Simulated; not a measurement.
VS2 (slab)

```xyz
3
Lattice="3.1980 0.0000 0.0000 -1.5990 2.7695 0.0000 0.0000 0.0000 32.0000" Properties=species:S:1:pos:R:3 pbc="T T T"
V     0.0000    0.0000   16.0000
S     0.0000    1.8464   17.3798
S     1.5990    0.9232   14.6202
```

Not relaxed (largest force 1.2 eV/Å); spin-polarised.

The calculation used DFT PBE+D3(BJ), scalar-relativistic, plane waves, PAW.

In a PAW calculation such maps are meaningful between the atoms, not at the nuclei.

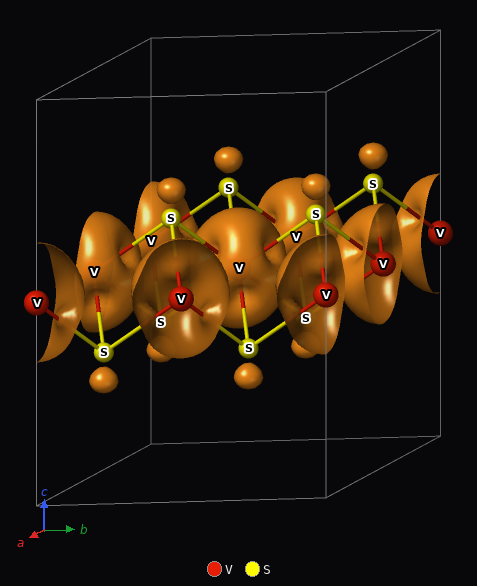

Figure 1. Isosurface of the magnetisation density (up minus down) at +0.015 e/Å³ (orange), seen slightly off an axis. Sticks mark near contacts.

Q: Describe the spin distribution.

A: The spin density sits on V: +0.4 μB in one cell of 3 atoms: a single local moment. The cell of the calculation (3 atoms) carries 0.5 μB of net spin moment.

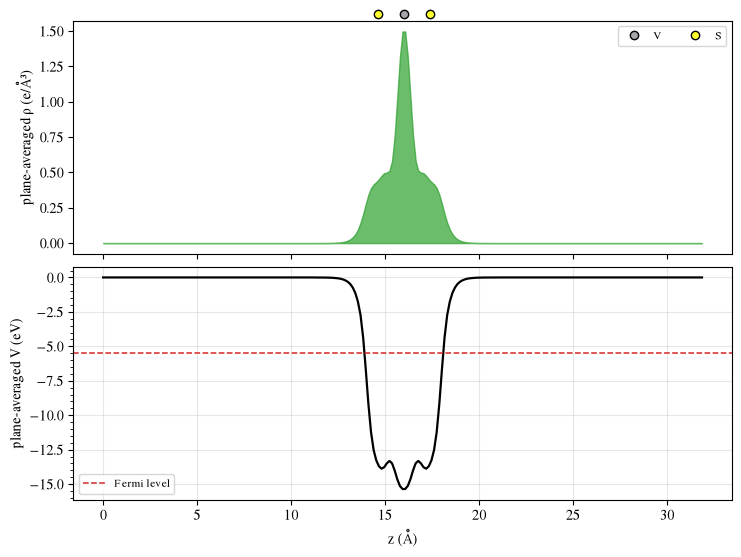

Figure 2. Plane average of the electrostatic potential energy of an electron and of the valence electron density across the slab. Circles mark the heights of the atoms.

Q: Read off the work function of this surface.

A: The potential is flat in the vacuum, 5.52 eV above the Fermi level; this is the work function, the same on both faces.

Q: What are the slab's thickness and the vacuum gap?

A: The outermost nuclei are 2.8 Å apart, in 3 atomic planes; the vacuum between periodic images is 29.2 Å wide.

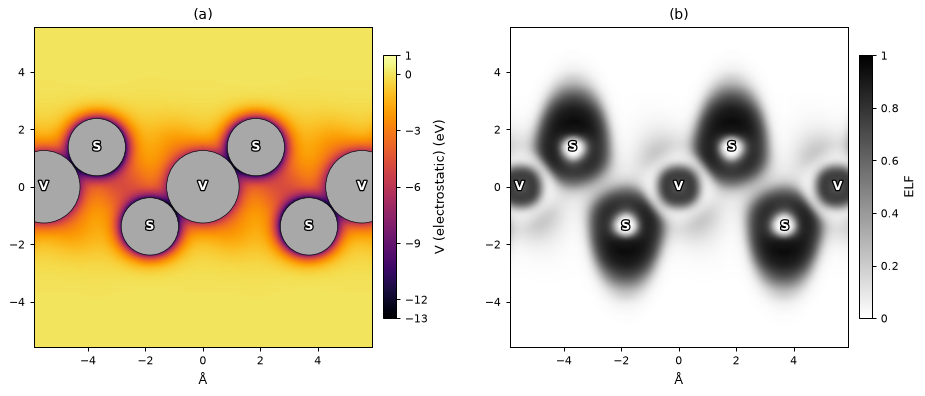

Figure 3. (a) electrostatic potential energy of an electron; (b) electron localisation function on the (110) plane of the calculation cell, a cut from vacuum to vacuum. Grey discs cover the atomic cores in the potential map.

Q: What do the fields say about this system?

A:
- Atoms in the plane: V and S.
- V–S (2.30 Å): the ELF peaks at about 0.85 in the valence shell of S, 0.8 Å from its nucleus, and is about 0.50 at the midpoint.
- The features right at V lie inside the PAW spheres, where the map follows smoothed inner orbitals and isn't to be read closely.
- Outside the cores the potential energy rises away from the atoms and is highest in the vacuum; its zero is arbitrary.

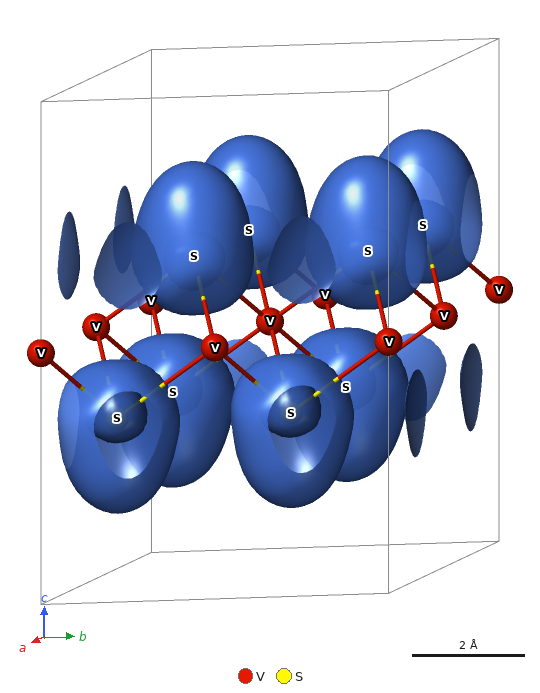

Figure 4. Isosurface of the ELF at 0.7 (blue), seen slightly off an axis. Only the valence region is drawn (cores and ρ < 0.01 e/Å³ removed). Sticks mark near contacts.

Q: Describe the localisation domains.

A: The surface consists of two regions wrapped around S (the valence shell of each), counted in one cell of 3 atoms. Counts are for one cell; the picture repeats the cell along the surface.

Q: Does the calculation give a band gap?

A: It is metallic or semimetallic at this level of theory: no gap opens.

Run time: the PBE+D3(BJ) single point behind this (3 atoms in its input) took 31 s (wall time) on one thread of Arm Neoverse V1, with a peak memory of 0.63 GiB. The command was `dft run input.yaml --threads 1 --pin off --max-ram 3072MiB --backend cpu --events-out ev --progress --plain --runs-dir out`. The host was shared, and the program was a development build.
